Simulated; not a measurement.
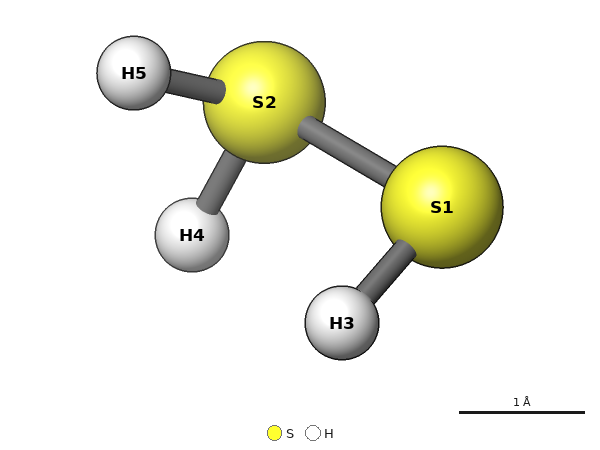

The species has charge +1 and is a spin singlet. The geometry was computed by an optimisation with PBE0-D4/def2-TZVP. No frequency run is at hand to confirm it as a minimum.

Estimate the angles S2–S1–H3, S1–S2–H4, H4–S2–H5.

```
   angle  degrees
S2–S1–H3     96.7
S1–S2–H4    104.1
H4–S2–H5     95.0
```

The PBE0-D4/def2-TZVP relaxation behind this (5 atoms in its input) needed 6 s (wall time) on 2 threads of Arm Neoverse V1. The host was shared, so the time is rough. The program was a development build.
